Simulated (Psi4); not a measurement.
# quartet CH4Sb at 5 levels

Wanted: a comparison of 5 runs (U-r2SCAN/def2-SVPD, U-revPBE/def2-SVPD, UBLYP/def2-SVPD, UPBE/def2-SVPD, UTPSS/def2-SVPD) of quartet CH4Sb. 

Program for the calculation: Psi4 1.11.

1 further run of the same task is left out (set aside as unsound or not needed).

### 1 The structure to begin with

The species is CH4Sb (6 atoms), meant as a quartet with charge 0. SMILES of the parent species: `[CH3][SbH]`. Geometry: relaxed at PBE0-D4/def2-TZVP. That shape belongs to the parent species and isn't relaxed for this state.

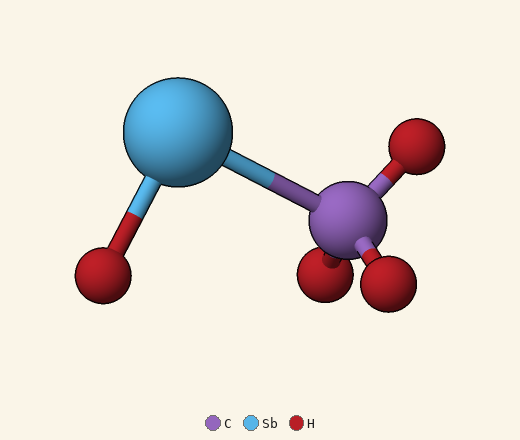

The structure, seen from a chosen angle (carbon purple, antimony blue, hydrogen red).

### 2 Energy and gradient at U-r2SCAN/def2-SVPD (core potential) (run 1)

Input file input.dat:

```
memory 1600 mb

molecule molecule1 {
  0 4
  C     -0.41989714    -0.68823825    -0.87664395
  Sb     0.46846311     0.05877048     3.04075831
  H     -1.71303673     0.74908744    -1.58850378
  H     -1.30598972    -2.54073677    -1.02423156
  H      1.30428897    -0.66064825    -2.00405456
  H      1.74610694     2.96082289     2.36518122
  units au
  symmetry c1
}

set globals {
  basis def2-SVPD
  reference uks
  puream true
  e_convergence 1e-09
  d_convergence 1e-08
  scf_type pk
  dft_radial_points 99
  dft_spherical_points 590
  maxiter 200
}

e, wfn = gradient('r2scan', return_wfn=True)
oeprop(wfn, 'LOWDIN_CHARGES', 'MULLIKEN_CHARGES', 'MAYER_INDICES', title='R2SCAN')
print_variables()
```

Launch:

```sh
$ psi4 -i input.dat -o output.dat -n 1
```

output.dat:

```text
[...]
    !!!  WARNING: ECP capability is in beta. Please check occupations closely.  !!!
[...]
  Running in c1 symmetry.
[...]
  Nuclear repulsion =   65.498277823745198
[...]
  Multiplicity = 4
[...]
  Nalpha       = 18
  Nbeta        = 15
[...]
    Number of basis functions: 84
[...]
   @UKS iter   1:  -280.09427032038008   -8.76866e-01   1.07333e-02 ADIIS/DIIS
[...]
   @UKS iter  16:  -280.58528191228652   -3.58114e-12   6.28600e-09 DIIS
[...]
   @S^2 Observed:                3.755743863E+00
[...]
  @UKS Final Energy:  -280.58528191228652
   => Energetics <=
    Nuclear Repulsion Energy =             65.4982778237451981
    One-Electron Energy =                -602.6434169727084509
    Two-Electron Energy =                 282.8721424712173302
    DFT Exchange-Correlation Energy =     -26.3122852345405640
    Empirical Dispersion Energy =           0.0000000000000000
    VV10 Nonlocal Energy =                  0.0000000000000000
    Total Energy =                       -280.5852819122865185
[...]
 Multipole Moments:
 ------------------------------------------------------------------------------------
     Multipole            Electronic (a.u.)      Nuclear  (a.u.)        Total (a.u.)
 ------------------------------------------------------------------------------------
 L = 1.  Multiply by 2.5417464519 to convert [e a0] to [Debye]
 Dipole X            :          4.0754332           -4.1561181           -0.0806849
 Dipole Y            :          2.0462461           -2.1147617           -0.0685155
 Dipole Z            :         22.7361988          -23.0894279           -0.3532291
 Magnitude           :                                                    0.3687482
[...]
  -Total Gradient:
     Atom            X                  Y                   Z
    ------   -----------------  -----------------  -----------------
       1        0.010585156677     0.012672421095     0.033444543427
       2        0.002338623404     0.016273782749    -0.039113310392
       3        0.006463345673    -0.009499099730    -0.002642346336
       4        0.002057200034     0.004322708152     0.000249388147
       5       -0.011813396819    -0.001005190140    -0.000123465784
       6       -0.009599343408    -0.022783370496     0.008480474179
[...]
```

Run time: 1.7 min. Hardware: 1 thread of Intel Xeon Platinum 8259CL at 2.50GHz (Skylake/Cascade Lake), shared host; peak memory 0.97 GiB.

### 3 Energy and forces at U-revPBE/def2-SVPD (core potential) (run 2)

Input file calc.inp:

```
memory 1600 mb

molecule mol {
  0 4
  C     -0.222200    -0.364200    -0.463900
  Sb     0.247900     0.031100     1.609100
  H     -0.906500     0.396400    -0.840600
  H     -0.691100    -1.344500    -0.542000
  H      0.690200    -0.349600    -1.060500
  H      0.924000     1.566800     1.251600
  symmetry c1
}

set {
  reference uks
  puream true
  e_convergence 1e-09
  d_convergence 1e-08
  scf_type pk
  dft_radial_points 99
  dft_spherical_points 590
  maxiter 200
}

E, wfn = gradient("revpbe/def2-SVPD", return_wfn=True)
```

Launch:

```sh
$ psi4 calc.inp calc.out -n 1
```

calc.out:

```text
[...]
    !!!  WARNING: ECP capability is in beta. Please check occupations closely.  !!!
[...]
  Running in c1 symmetry.
[...]
  Nuclear repulsion =   65.498277813028523
[...]
  Multiplicity = 4
[...]
  Nalpha       = 18
  Nbeta        = 15
[...]
    Number of basis functions: 84
[...]
   @UKS iter   1:  -279.91184935420807   -7.55971e-01   1.22451e-02 DIIS/ADIIS
[...]
   @UKS iter  15:  -280.55703676470335   -7.84439e-12   7.44612e-09 DIIS
[...]
   @S^2 Observed:                3.752500742E+00
[...]
  @UKS Final Energy:  -280.55703676470335
   => Energetics <=
    Nuclear Repulsion Energy =             65.4982778130285226
    One-Electron Energy =                -602.5494270276760744
    Two-Electron Energy =                 282.7683770016498670
    DFT Exchange-Correlation Energy =     -26.2742645517056346
    Empirical Dispersion Energy =           0.0000000000000000
    VV10 Nonlocal Energy =                  0.0000000000000000
    Total Energy =                       -280.5570367647033549
[...]
 Multipole Moments:
 ------------------------------------------------------------------------------------
     Multipole            Electronic (a.u.)      Nuclear  (a.u.)        Total (a.u.)
 ------------------------------------------------------------------------------------
 L = 1.  Multiply by 2.5417464519 to convert [e a0] to [Debye]
 Dipole X            :          4.0905032           -4.1561181           -0.0656149
 Dipole Y            :          2.0610612           -2.1147617           -0.0537005
 Dipole Z            :         22.7952774          -23.0894279           -0.2941505
 Magnitude           :                                                    0.3061267
[...]
  -Total Gradient:
     Atom            X                  Y                   Z
    ------   -----------------  -----------------  -----------------
       1        0.010633786799     0.012976422455     0.032731074493
       2        0.002576078770     0.018086229914    -0.043625552237
       3        0.010025594648    -0.013199320211    -0.000629165372
       4        0.004324734490     0.009127384622     0.000411151357
       5       -0.016357102979    -0.000918652817     0.003006786315
       6       -0.011204135614    -0.026074278418     0.008105760987
[...]
```

It took 41 s on 1 thread of Intel Xeon Platinum 8259CL at 2.50GHz (Skylake/Cascade Lake), shared host; peak memory 0.71 GiB.

Run 3 isn't shown in full; the table further down has it.

### 4 A single-point energy at UPBE/def2-SVPD (core potential) (run 4)

Input file ch4sb.xyz:

```xyz
6
CH4Sb
C     -0.222200    -0.364200    -0.463900
Sb     0.247900     0.031100     1.609100
H     -0.906500     0.396400    -0.840600
H     -0.691100    -1.344500    -0.542000
H      0.690200    -0.349600    -1.060500
H      0.924000     1.566800     1.251600
```

Input file calc.py:

```python
import psi4

psi4.set_memory(1600000000)
psi4.set_num_threads(1)
psi4.set_output_file('ch4sb.out', False)

with open('ch4sb.xyz') as f:
    atoms = ''.join(f.readlines()[2:])
m = psi4.geometry('0 4\n' + atoms + 'symmetry c1')

options = {'reference': 'uks', 'puream': True, 'e_convergence': 1e-09, 'd_convergence': 1e-08, 'scf_type': 'pk', 'dft_radial_points': 99, 'dft_spherical_points': 590, 'maxiter': 200}
psi4.set_options(options)

energy_value = psi4.energy("pbe/def2-SVPD")
print(f'pbe/def2-SVPD energy: {energy_value:.10f} Eh')
```

Launch:

```sh
$ python calc.py
```

ch4sb.out:

```text
[...]
    !!!  WARNING: ECP capability is in beta. Please check occupations closely.  !!!
[...]
  Running in c1 symmetry.
[...]
  Nuclear repulsion =   65.498277813028523
[...]
  Multiplicity = 4
[...]
  Nalpha       = 18
  Nbeta        = 15
[...]
    Number of basis functions: 84
[...]
   @UKS iter   1:  -279.78132357086247   -7.24027e-01   1.24704e-02 DIIS/ADIIS
[...]
   @UKS iter  15:  -280.45122638140782   -5.45697e-12   5.63525e-09 DIIS
[...]
   @S^2 Observed:                3.752121598E+00
[...]
    Orbital Energies [Eh]
    ---------------------
    Alpha Occupied:
       1A     -9.919817     2A     -5.530519     3A     -3.802701
       4A     -3.800345     5A     -3.791644     6A     -1.244352
       7A     -1.243661     8A     -1.238976     9A     -1.234475
      10A     -1.233137    11A     -0.657924    12A     -0.525918
      13A     -0.389003    14A     -0.388507    15A     -0.318309
      16A     -0.292398    17A     -0.207488    18A     -0.071737
    Alpha Virtual:
      19A     -0.034904    20A     -0.001770    21A      0.038310
      22A      0.042322    23A      0.068026    24A      0.068636
      25A      0.072553    26A      0.083766    27A      0.105703
[...]
  @UKS Final Energy:  -280.45122638140782
   => Energetics <=
    Nuclear Repulsion Energy =             65.4982778130285226
    One-Electron Energy =                -602.5183416762235993
    Two-Electron Energy =                 282.7252866009358740
    DFT Exchange-Correlation Energy =     -26.1564491191486077
    Empirical Dispersion Energy =           0.0000000000000000
    VV10 Nonlocal Energy =                  0.0000000000000000
    Total Energy =                       -280.4512263814078210
[...]
 Multipole Moments:
 ------------------------------------------------------------------------------------
     Multipole            Electronic (a.u.)      Nuclear  (a.u.)        Total (a.u.)
 ------------------------------------------------------------------------------------
 L = 1.  Multiply by 2.5417464519 to convert [e a0] to [Debye]
 Dipole X            :          4.0981860           -4.1561181           -0.0579321
 Dipole Y            :          2.0705360           -2.1147617           -0.0442257
 Dipole Z            :         22.8188302          -23.0894279           -0.2705977
 Magnitude           :                                                    0.2802412
[...]
```

Standard output:

```text
pbe/def2-SVPD energy: -280.4512263814 Eh
```

Run time: 34 s. Hardware: 1 thread of Intel Xeon Platinum 8259CL at 2.50GHz (Skylake/Cascade Lake), shared host; peak memory 0.71 GiB.

### 5 A single-point energy at UTPSS/def2-SVPD (core potential) (run 5)

Input file calc.py:

```python
import psi4

psi4.set_memory('1600 MB')
psi4.set_num_threads(1)
psi4.core.set_output_file('ch4sb.out', False)

mol = psi4.geometry("""
0 4
C     -0.41989714    -0.68823825    -0.87664395
Sb     0.46846311     0.05877048     3.04075831
H     -1.71303673     0.74908744    -1.58850378
H     -1.30598972    -2.54073677    -1.02423156
H      1.30428897    -0.66064825    -2.00405456
H      1.74610694     2.96082289     2.36518122
units bohr
symmetry c1
no_reorient
no_com
""")

psi4.set_options({
    'basis': 'def2-SVPD',
    'reference': 'uks',
    'puream': True,
    'e_convergence': 1e-09,
    'd_convergence': 1e-08,
    'scf_type': 'pk',
    'dft_radial_points': 99,
    'dft_spherical_points': 590,
    'maxiter': 200,
})

e, wfn = psi4.energy('tpss', return_wfn=True)
print('E =', round(e, 9))
```

Launch:

```sh
$ python calc.py
```

ch4sb.out:

```text
[...]
    !!!  WARNING: ECP capability is in beta. Please check occupations closely.  !!!
[...]
  Running in c1 symmetry.
[...]
  Nuclear repulsion =   65.498277823745198
[...]
  Multiplicity = 4
[...]
  Nalpha       = 18
  Nbeta        = 15
[...]
    Number of basis functions: 84
[...]
   @UKS iter   1:  -279.91425564579788   -8.09623e-01   1.10492e-02 ADIIS/DIIS
[...]
   @UKS iter  14:  -280.43709272145509   -2.21689e-12   7.65327e-09 DIIS
[...]
   @S^2 Observed:                3.753457400E+00
[...]
    Orbital Energies [Eh]
    ---------------------
    Alpha Occupied:
       1A    -10.026083     2A     -5.563492     3A     -3.826326
       4A     -3.823959     5A     -3.814907     6A     -1.247228
       7A     -1.246637     8A     -1.241309     9A     -1.237128
      10A     -1.235575    11A     -0.672479    12A     -0.530580
      13A     -0.396797    14A     -0.395808    15A     -0.323201
      16A     -0.296573    17A     -0.209928    18A     -0.071762
    Alpha Virtual:
      19A     -0.028599    20A      0.006985    21A      0.047843
      22A      0.050634    23A      0.078250    24A      0.079039
      25A      0.081108    26A      0.093317    27A      0.115357
[...]
  @UKS Final Energy:  -280.43709272145509
   => Energetics <=
    Nuclear Repulsion Energy =             65.4982778237451981
    One-Electron Energy =                -602.4919377113669725
    Two-Electron Energy =                 282.7147516803678968
    DFT Exchange-Correlation Energy =     -26.1581845142012206
    Empirical Dispersion Energy =           0.0000000000000000
    VV10 Nonlocal Energy =                  0.0000000000000000
    Total Energy =                       -280.4370927214550875
[...]
 Multipole Moments:
 ------------------------------------------------------------------------------------
     Multipole            Electronic (a.u.)      Nuclear  (a.u.)        Total (a.u.)
 ------------------------------------------------------------------------------------
 L = 1.  Multiply by 2.5417464519 to convert [e a0] to [Debye]
 Dipole X            :         -8.3697251            8.2866381           -0.0830870
 Dipole Y            :          2.1957020           -2.2691831           -0.0734811
 Dipole Z            :        -62.7797358           62.4259688           -0.3537671
 Magnitude           :                                                    0.3707480
[...]
```

The script printed:

```text
E = -280.437092721
```

Run time: 90 s. Hardware: 1 thread of Intel Xeon Platinum 8259CL at 2.50GHz (Skylake/Cascade Lake), shared host; peak memory 0.96 GiB.

### 6 The series

```tsv
run	level	task	energy (Eh)	dipole moment (D)	HOMO energy (eV)	⟨S²⟩	wall time
1	U-r2SCAN/def2-SVPD (core potential)	gradient	-280.585282	0.94	-2.07	3.756	1.7 min
2	U-revPBE/def2-SVPD (core potential)	gradient	-280.557037	0.78	-1.92	3.753	41 s
3	UBLYP/def2-SVPD (core potential)	energy	-280.433105	0.61	-1.76	3.752	32 s
4	UPBE/def2-SVPD (core potential)	energy	-280.451226	0.71	-1.95	3.752	34 s
5	UTPSS/def2-SVPD (core potential)	energy	-280.437093	0.94	-1.95	3.753	90 s
```

### 7 What came out

```
                                 quantity          value
                      run 5: total energy  -280.43709 Eh
                     run 5: dipole moment         0.94 D
run 5: HOMO energy (highest over α and β)       -1.95 eV
                              run 5: ⟨S²⟩          3.753
```

What this shows: The dipole moment (its size) runs from 0.61 D (UBLYP/def2-SVPD) to 0.94 D (UTPSS/def2-SVPD). Totals of different functionals can't be ranked against each other. All runs together took 5 min, the longest 1.7 min.
